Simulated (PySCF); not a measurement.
**NMR shielding calculation, with input and output: C2H9F2SSi2 (charge +1)**

The run: NMR shielding calculation of C2H9F2SSi2, charge +1, SMILES C[S+](C)[SiH2][SiH](F)F. Method and program: GIAO BP86/pcSseg-1 NMR shielding, non-relativistic, gas phase (PySCF 2.14.0).

The geometry comes from this level: GFN2-xTB, coordinate held. Figures and captions count atoms from 1; the log counts them from 0 in places.

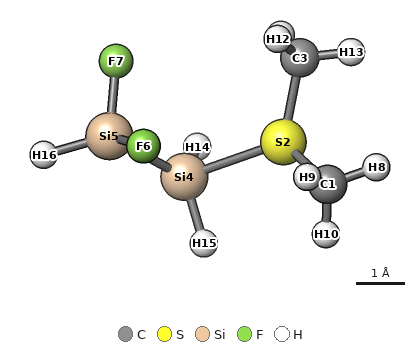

**Figure 1.** The structure as given in the input (ball-and-stick view, seen at a tilt; atoms are numbered from 1 in the order of the input).

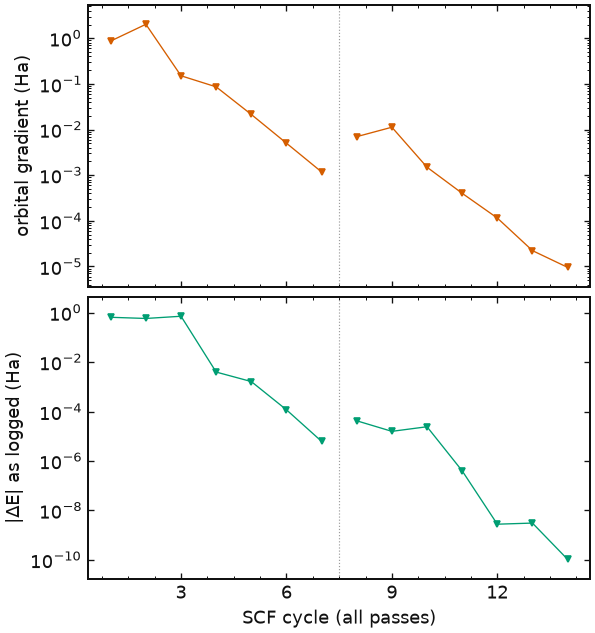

**Figure 2.** Convergence of the self-consistent field: orbital gradient and size of the energy change against the SCF cycle. The dotted line marks the change from a coarse to the final integration grid. The first 7 cycles use a coarse grid, the final grid takes over at cycle 8, and the field converges after 14 cycles in all.

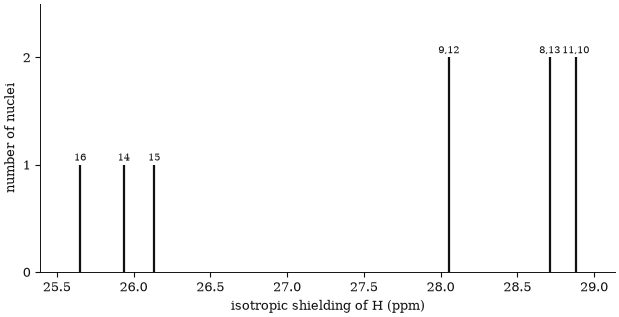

**Figure 3.** Isotropic shieldings of the hydrogen nuclei in this fixed geometry, labelled by atom number; shielding grows to the right, so chemical shift grows to the left. The least shielded is H16 (25.7 ppm), the most shielded H10 (28.9 ppm).

The input and output of the run follow.

**Input**
```
{"job": {"kind": "nmr", "xc": "BP86", "basis": "pcSseg-1", "every": 1, "pop": false}, "charge": 1, "multiplicity": 1}
C     -1.998226     1.144798    -0.157264
S     -0.776959     0.037873    -0.923135
C     -1.207923    -1.665548    -0.464340
Si     1.481384     0.641839    -1.324906
Si     2.567248     0.170296     0.704595
F      1.498330     0.645627     1.791852
F      2.433078    -1.411259     0.846299
H     -2.981170     0.751760    -0.396134
H     -1.854063     1.210097     0.917619
H     -1.860466     2.114138    -0.623774
H     -0.595955    -2.310231    -1.086012
H     -1.011427    -1.852911     0.587655
H     -2.257965    -1.810871    -0.696088
H      1.556399    -0.253418    -2.476740
H      1.116777     2.005685    -1.697042
H      3.889196     0.612468     1.057047
```

The first line tells a small driver script what to run in PySCF; the rest is the geometry in Å.

Launch command:
```bash
OMP_NUM_THREADS=1 python <driver script> task.json out
```

**The program's output**
```
coarse grid: 14800 points
cycle   1  E = -1258.1637084254  dE =  6.482e-01  |g| = 8.742e-01  |ddm| = 3.574e+00
cycle   2  E = -1257.5821597046  dE =  5.815e-01  |g| = 2.031e+00  |ddm| = 2.230e+00
cycle   3  E = -1258.2962621322  dE = -7.141e-01  |g| = 1.510e-01  |ddm| = 1.686e+00
cycle   4  E = -1258.3002183490  dE = -3.956e-03  |g| = 8.633e-02  |ddm| = 2.349e-01
cycle   5  E = -1258.3018524574  dE = -1.634e-03  |g| = 2.144e-02  |ddm| = 9.150e-02
cycle   6  E = -1258.3019704436  dE = -1.180e-04  |g| = 5.031e-03  |ddm| = 2.781e-02
cycle   7  E = -1258.3019766918  dE = -6.248e-06  |g| = 1.178e-03  |ddm| = 7.086e-03
final grid: 129576 points
cycle   8  E = -1258.3722695767  dE = -4.237e-05  |g| = 6.994e-03  |ddm| = 1.944e-02
cycle   9  E = -1258.3722537061  dE =  1.587e-05  |g| = 1.126e-02  |ddm| = 1.168e-02
cycle  10  E = -1258.3722780515  dE = -2.435e-05  |g| = 1.496e-03  |ddm| = 8.354e-03
cycle  11  E = -1258.3722784533  dE = -4.018e-07  |g| = 4.010e-04  |ddm| = 1.696e-03
cycle  12  E = -1258.3722784505  dE =  2.794e-09  |g| = 1.151e-04  |ddm| = 3.743e-04
cycle  13  E = -1258.3722784536  dE = -3.101e-09  |g| = 2.220e-05  |ddm| = 1.410e-04
cycle  14  E = -1258.3722784537  dE = -1.062e-10  |g| = 9.539e-06  |ddm| = 3.027e-05
converged SCF energy = -1258.3722784537

GIAO shielding tensors (ppm)
atom      isotropic    diamagn.    paramagn.     s11        s22        s33       span
  0 C      151.291     253.098    -101.806    123.064    144.613    186.196     63.131
  1 S      531.833    1062.734    -530.902    318.293    554.159    723.046    404.753
  2 C      152.872     253.816    -100.945    126.864    145.915    185.835     58.971
  3 Si     318.438     881.925    -563.487    232.167    305.572    417.576    185.410
  4 Si     334.392     879.362    -544.969    305.688    340.206    357.283     51.595
  5 F      296.709     473.300    -176.591    196.125    311.956    382.046    185.921
  6 F      300.111     469.819    -169.708    195.432    317.929    386.973    191.541
  7 H       28.687      29.202      -0.514     23.690     25.910     36.461     12.772
  8 H       28.038      31.300      -3.262     22.643     26.743     34.729     12.086
  9 H       28.882      30.166      -1.284     23.877     26.001     36.769     12.892
 10 H       28.878      30.895      -2.017     24.118     26.048     36.467     12.349
 11 H       28.068      31.900      -3.832     23.000     26.715     34.490     11.490
 12 H       28.733      29.545      -0.812     23.532     26.052     36.614     13.082
 13 H       25.935      29.431      -3.496     21.514     25.202     31.090      9.577
 14 H       26.134      29.791      -3.657     22.284     25.250     30.868      8.585
 15 H       25.652      26.095      -0.443     22.149     22.497     32.309     10.161
```

**Summary**

```json
{"quantity": "outcome", "value": "converged"}
{"quantity": "total energy", "value": "−1258.372278 hartree"}
{"quantity": "HOMO", "value": "−11.19 eV"}
{"quantity": "LUMO", "value": "−7.40 eV"}
{"quantity": "isotropic shielding, C", "value": "151.3 to 152.9 ppm"}
{"quantity": "isotropic shielding, S", "value": "531.8 ppm"}
{"quantity": "isotropic shielding, Si", "value": "318.4 to 334.4 ppm"}
{"quantity": "isotropic shielding, F", "value": "296.7 to 300.1 ppm"}
{"quantity": "isotropic shielding, H", "value": "25.7 to 28.9 ppm"}
{"quantity": "hardware", "value": "1 CPU thread, shared host"}
{"quantity": "wall time", "value": "56 s"}
{"quantity": "peak memory", "value": "0.74 GiB"}
```

Hardware used: one thread of Intel Xeon Platinum 8259CL. The machine was shared with other jobs.
